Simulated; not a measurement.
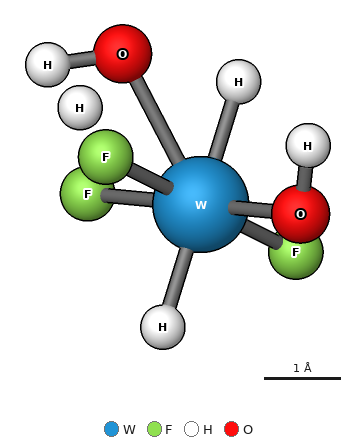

*The structure as given in the input (ball-and-stick view, seen at a tilt). Sticks mark near contacts.*

Bond lengths as drawn: F–W 1.85 to 2.20 Å, H–O 1.01 Å, H–W 1.72 Å and O–W 1.94 to 2.24 Å.

**Run report: WH₅O₂F₃, geometry relaxation (part 1 of 2)**

- system: WH₅O₂F₃
- method: RKS PBE0-D4/def2-SVP

The input holds or restrains some coordinates. It belongs to a series of runs on one base structure; here: pulled along the bonds that form and break, towards end A.

### Input file
```yaml
crystal:
  periodic: [false, false, false]
  atoms:
    - { symbol: W, position_ang: [0.0, 0.0, 0.0] }
    - { symbol: F, position_ang: [0.0, 0.0, 2.2] }
    - { symbol: F, position_ang: [1.85, 0.0, 0.0] }
    - { symbol: H, position_ang: [0.0, 1.72, 0.0] }
    - { symbol: F, position_ang: [-1.85, 0.0, 0.0] }
    - { symbol: H, position_ang: [0.0, -1.72, 0.0] }
    - { symbol: O, position_ang: [0.0, 0.0, -1.94] }
    - { symbol: H, position_ang: [0.5278, 0.7924, -2.2771] }
    - { symbol: O, position_ang: [1.4721, 1.5335, 0.7063] }
    - { symbol: H, position_ang: [2.2027, 1.0805, 1.2365] }
    - { symbol: H, position_ang: [0.8771, 0.9137, 1.8599] }
basis:
  gaussian: { orbitals: def2-SVP }
hamiltonian:
  xc: pbe0
  dispersion: d4
relax:
  f_tol: 0.15
  max_steps: 25
  restrain:
    - { distance: [0, 8], at: 3.14, k: 30.0 }
    - { distance: [10, 1], at: 2.12, k: 30.0 }
    - { distance: [0, 1], at: 1.85, k: 30.0 }
    - { distance: [10, 8], at: 1.01, k: 30.0 }
```

Run on 4 threads of AMD EPYC (Zen 3), 32 GiB of memory available, shared host.

Launch command:
```bash
dft run input.yaml --threads 4 --pin off --max-ram 5120MiB --backend cpu --events-out ev --progress --plain --runs-dir out
```

### Log
```
The last accepted step is kept in [file] (removed where the run ends without a failure and the disk answers)
Engine: dft, x86_64-unknown-linux-gnu
Functional definition: PBE0
  parameter a = 0.25
  parameter kappa = 0.804
  parameter beta = 0.06672455060314922
  exchange = (1 - a)*pbe_x(kappa = kappa, mu = beta*pi^2/3) + a*exact_x
  correlation = pbe_c(beta = beta)
1330 factors; integrals over basis functions are off by at most 3.4e-4 eV
mean field evaluation 1: about -14108.9967 eV, gradient 9.0e1 eV
mean field evaluation 2: about -13881.4624 eV, gradient 3.1e2 eV
mean field evaluation 4: about -14123.3082 eV, gradient 3.0e1 eV
mean field evaluation 8: about -14124.7945 eV, gradient 7.6e-1 eV
mean field evaluation 16: about -14124.9009 eV, gradient 5.0e-3 eV
mean field evaluation 32: about -14124.9009 eV, gradient 4.9e-5 eV
mean field -14124.90088975 eV, -519.0805334967 hartree, gradient 2.3e-6 eV, S^2 0.000000; 2 other end points of the search recorded, 0 dependent functions left out
the calculation of the forces begins
reference -14124.90094384 eV, -519.0805354844 hartree; 31, 31 occupied and 96, 96 virtual orbitals, 1330 factors
relax step   1: F+E_penalty+E_count = -14125.09293600 eV  Δ(F+E_penalty+E_count) = +0.000e0 eV  max|allowed force component| = 1.164e1 eV/Å  E_restraint = 26.54757322 eV  max|allowed force component, restraints' pulls added| = 2.833e1 eV/Å  Δτ_max = 0.0000 Å  (104 SCF iters, accepted)
  distance W 0 - O 8 = 2.2400 Å
  distance H 10 - F 1 = 1.3114 Å
  distance W 0 - F 1 = 2.2000 Å
  distance H 10 - O 8 = 1.4384 Å
these checks for a lower state are left out or cut short: starts, cluster_reference, orbital_swaps, neighbouring_geometries, increment
1330 factors; integrals over basis functions are off by at most 4.3e-4 eV
mean field -14127.19500267 eV, -519.1648405915 hartree, gradient 3.4e-5 eV, S^2 0.000000; 0 other end points of the search recorded, 0 dependent functions left out
[... from here on the field's lines of each further geometry are left out, up to the last ...]
relax step   2: F+E_penalty+E_count = -14127.38477478 eV  Δ(F+E_penalty+E_count) = -2.292e0 eV  max|allowed force component| = 7.283e0 eV/Å  E_restraint = 13.47728354 eV  max|allowed force component, restraints' pulls added| = 1.945e1 eV/Å  Δτ_max = 0.1949 Å  (56 SCF iters, accepted)
relax step   3: F+E_penalty+E_count = -14129.07600755 eV  Δ(F+E_penalty+E_count) = -1.691e0 eV  max|allowed force component| = 5.090e0 eV/Å  E_restraint = 4.45542690 eV  max|allowed force component, restraints' pulls added| = 1.067e1 eV/Å  Δτ_max = 0.1948 Å  (54 SCF iters, accepted)
relax step   4: F+E_penalty+E_count = -14130.31278227 eV  Δ(F+E_penalty+E_count) = -1.237e0 eV  max|allowed force component| = 3.132e0 eV/Å  E_restraint = 0.83092878 eV  max|allowed force component, restraints' pulls added| = 5.330e0 eV/Å  Δτ_max = 0.1949 Å  (54 SCF iters, accepted)
relax step   5: F+E_penalty+E_count = -14131.53546853 eV  Δ(F+E_penalty+E_count) = -1.223e0 eV  max|allowed force component| = 1.820e0 eV/Å  E_restraint = 0.03119940 eV  max|allowed force component, restraints' pulls added| = 2.091e0 eV/Å  Δτ_max = 0.1900 Å  (52 SCF iters, accepted)
relax step   6: F+E_penalty+E_count = -14132.11982429 eV  Δ(F+E_penalty+E_count) = -5.844e-1 eV  max|allowed force component| = 1.525e0 eV/Å  E_restraint = 0.04709289 eV  max|allowed force component, restraints' pulls added| = 1.782e0 eV/Å  Δτ_max = 0.1949 Å  (45 SCF iters, accepted)
relax step   7: F+E_penalty+E_count = -14132.50628117 eV  Δ(F+E_penalty+E_count) = -3.865e-1 eV  max|allowed force component| = 1.163e0 eV/Å  E_restraint = 0.04073142 eV  max|allowed force component, restraints' pulls added| = 1.748e0 eV/Å  Δτ_max = 0.1951 Å  (43 SCF iters, accepted)
relax step   8: F+E_penalty+E_count = -14132.72670474 eV  Δ(F+E_penalty+E_count) = -2.204e-1 eV  max|allowed force component| = 8.845e-1 eV/Å  E_restraint = 0.02376775 eV  max|allowed force component, restraints' pulls added| = 9.782e-1 eV/Å  Δτ_max = 0.1995 Å  (41 SCF iters, accepted)
relax step   9: F+E_penalty+E_count = -14132.87121095 eV  Δ(F+E_penalty+E_count) = -1.445e-1 eV  max|allowed force component| = 1.012e0 eV/Å  E_restraint = 0.02325110 eV  max|allowed force component, restraints' pulls added| = 5.107e-1 eV/Å  Δτ_max = 0.1949 Å  (41 SCF iters, accepted)
relax step  10: F+E_penalty+E_count = -14132.92938232 eV  Δ(F+E_penalty+E_count) = -5.817e-2 eV  max|allowed force component| = 1.053e0 eV/Å  E_restraint = 0.02153142 eV  max|allowed force component, restraints' pulls added| = 9.125e-1 eV/Å  Δτ_max = 0.2000 Å  (41 SCF iters, accepted)
relax step  11: F+E_penalty+E_count = -14132.95573220 eV  Δ(F+E_penalty+E_count) = -2.635e-2 eV  max|allowed force component| = 1.054e0 eV/Å  E_restraint = 0.01831694 eV  max|allowed force component, restraints' pulls added| = 3.291e-1 eV/Å  Δτ_max = 0.0989 Å  (35 SCF iters, accepted)
relax step  12: F+E_penalty+E_count = -14132.96890709 eV  Δ(F+E_penalty+E_count) = -1.317e-2 eV  max|allowed force component| = 9.277e-1 eV/Å  E_restraint = 0.02244282 eV  max|allowed force component, restraints' pulls added| = 1.538e-1 eV/Å  Δτ_max = 0.0302 Å  (37 SCF iters, accepted)
relax step  13: F+E_penalty+E_count = -14132.97305656 eV  Δ(F+E_penalty+E_count) = -4.149e-3 eV  max|allowed force component| = 8.800e-1 eV/Å  E_restraint = 0.02320347 eV  max|allowed force component, restraints' pulls added| = 1.561e-1 eV/Å  Δτ_max = 0.0374 Å  (37 SCF iters, accepted)
relax step  14: F+E_penalty+E_count = -14132.97858657 eV  Δ(F+E_penalty+E_count) = -5.530e-3 eV  max|allowed force component| = 8.873e-1 eV/Å  E_restraint = 0.02341680 eV  max|allowed force component, restraints' pulls added| = 1.851e-1 eV/Å  Δτ_max = 0.0614 Å  (35 SCF iters, accepted)
the calculation of the forces begins
reference -14132.80169975 eV, -519.3708829089 hartree; 31, 31 occupied and 96, 96 virtual orbitals, 1332 factors
relax step  15: F+E_penalty+E_count = -14132.98024656 eV  Δ(F+E_penalty+E_count) = -1.660e-3 eV  max|allowed force component| = 9.203e-1 eV/Å  E_restraint = 0.02117561 eV  max|allowed force component, restraints' pulls added| = 1.140e-1 eV/Å  Δτ_max = 0.0599 Å  (35 SCF iters, accepted)
  distance W 0 - O 8 = 3.1592 Å
  distance H 10 - F 1 = 2.1211 Å
  distance W 0 - F 1 = 1.8675 Å
  distance H 10 - O 8 = 0.9828 Å
1332 factors; integrals over basis functions are off by at most 6.5e-4 eV
mean field evaluation 160: about -14132.4026 eV, gradient 1.3e1 eV
```

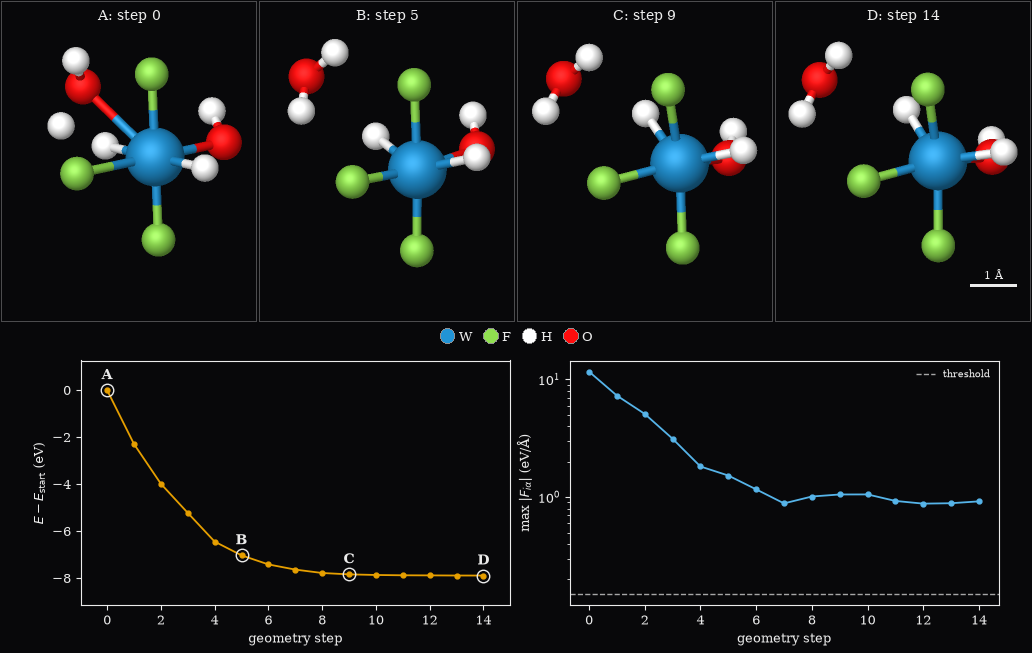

*Frames of the restrained relaxation (ball-and-stick view, seen at a tilt) above the curves, on which the letters mark them (the first geometry is step 0 here and step 1 in the log).*

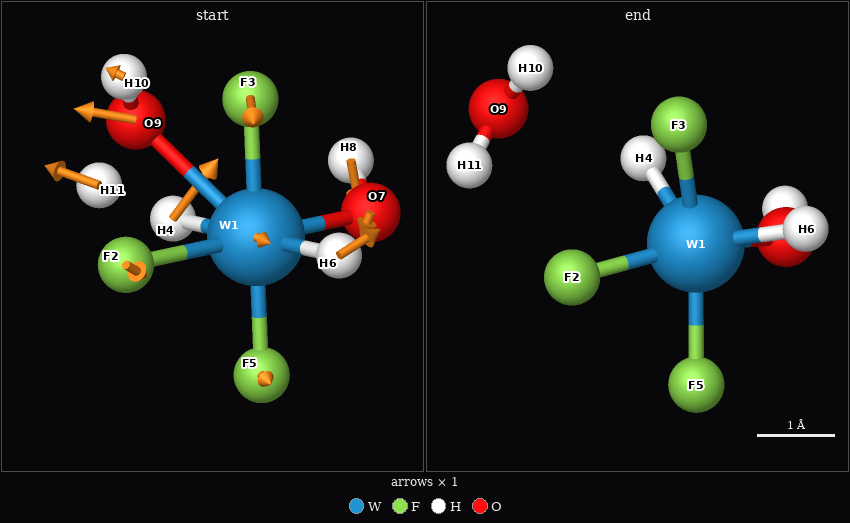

*Before (left) and after (right) the restrained relaxation, at one scale (ball-and-stick view, seen at a tilt). The orange arrows give the displacements, at true length.*

The energy falls by 7.887 eV in 14 geometry steps. The largest force component goes from 12 to 0.92 eV/Å. H4 moves most after the best rigid fit: 1.07 Å. Largest moves by element: H 1.07 Å, F 0.86 Å, O 0.83 Å, W 0.25 Å. Among the contacts that change: W1–O9 2.240 → 3.159 Å, O9–H11 1.438 → 0.983 Å, W1–F2 2.200 → 1.867 Å, W1–O7 1.940 → 1.867 Å. New bonds form: O9–H11 (1.44 → 0.98 Å). Bonds break: W1–O9 (2.24 → 3.16 Å). Among the angles that change: H4–W1–H6 180.0° → 126.0°, H4–W1–F5 90.0° → 124.1°, F2–W1–H6 90.0° → 122.8°. (Atoms are counted from 1 in the order of the input.)

```
mean field -14132.80164776 eV, -519.3708809981 hartree, gradient 1.7e-5 eV, S^2 0.000000; 1 other end points of the search recorded, 0 dependent functions left out
the calculation of the forces begins
reference -14132.80169975 eV, -519.3708829089 hartree; 31, 31 occupied and 96, 96 virtual orbitals, 1332 factors
Total energy: -14132.98029856 eV, -519.3774462940 hartree
Atom 0 at    -0.075829    -0.223473    -0.049565 Å, force    -0.174225    -0.392751    -0.820576 eV/Å
Atom 1 at    -0.262072     0.149102     1.770856 Å, force    -0.078407     0.069665     0.530986 eV/Å
Atom 2 at     1.673254    -0.696373     0.523449 Å, force    -0.020935     0.016049    -0.017982 eV/Å
Atom 3 at     0.846575     1.127776    -0.352987 Å, force    -0.063124    -0.065119    -0.023393 eV/Å
Atom 4 at    -1.944229    -0.216315     0.058465 Å, force     0.019321     0.012058     0.007300 eV/Å
Atom 5 at     0.215218    -1.777790    -0.640160 Å, force    -0.021455     0.007252     0.003827 eV/Å
Atom 6 at    -0.339299     0.116131    -1.866652 Å, force     0.041777    -0.062859     0.113124 eV/Å
Atom 7 at    -0.152342     0.838995    -2.472187 Å, force    -0.003616     0.035743    -0.036304 eV/Å
Atom 8 at     1.694016     1.987140     1.350835 Å, force    -0.205450     0.149594     0.920279 eV/Å
Atom 9 at     2.333757     1.263463     1.373557 Å, force    -0.017762     0.009119    -0.022013 eV/Å
Atom 10 at     1.090651     1.751444     2.089990 Å, force     0.523876     0.221249    -0.655249 eV/Å
Dipole moment:     0.142069     0.113598    -0.371508 e Å
```

### Trajectory as extended XYZ (Å, eV, eV/Å), 15 frames, from step=1 to step=15
```
11
Properties=species:S:1:pos:R:3:forces:R:3 step=1 energy=-14125.09294
W     0.0000    0.0000    0.0000    3.5514   1.6742  -0.9740
F     0.0000    0.0000    2.2000    1.4295   1.3390  -2.2061
F     1.8500    0.0000    0.0000    3.0436 -11.6397  -5.6324
H     0.0000    1.7200    0.0000   -2.5948   1.4568  -1.4234
F    -1.8500    0.0000    0.0000   -0.1869  -0.2873   0.6493
H     0.0000   -1.7200    0.0000   -1.1577  -1.3974  -0.0774
O     0.0000    0.0000   -1.9400    1.1159   1.9242   2.3634
H     0.5278    0.7924   -2.2771   -0.7711  -1.5637   0.2041
O     1.4721    1.5335    0.7063   -3.1163   7.0182   9.5117
H     2.2027    1.0805    1.2365   -0.3600   0.8143  -1.5497
H     0.8771    0.9137    1.8599   -0.9536   0.6615  -0.8656
11
Properties=species:S:1:pos:R:3:forces:R:3 step=2 energy=-14127.38478
W    -0.0473   -0.0818    0.0108    4.0575   3.6751   2.4932
F    -0.0647   -0.0691    2.1368    0.4995   0.3988  -2.7558
F     1.8523   -0.0668   -0.0314   -0.0432  -5.3922  -2.4097
H    -0.0198    1.7275   -0.0102   -1.3555   0.4155  -2.0753
F    -1.8636   -0.0045    0.0061   -0.7172  -0.3162   0.6100
H    -0.0116   -1.7385   -0.0009   -0.7419  -2.3387  -1.5209
O     0.0045    0.0099   -1.9198    0.7298   0.9819   1.6823
H     0.5246    0.7838   -2.2752   -0.7066  -1.1914   0.2858
O     1.5210    1.6574    0.8485   -3.0019   0.5918   7.2825
H     2.2177    1.0797    1.2361    0.9364   0.5265  -1.3823
H     0.9665    1.0224    1.7846    0.3431   2.6489  -2.2099
```

The PBE0-D4/def2-SVP relaxation behind this (11 atoms in its input) took 69 s of wall time on 4 threads of AMD EPYC 7R43 (Zen 3). The machine was shared with other jobs. The program was a development build.
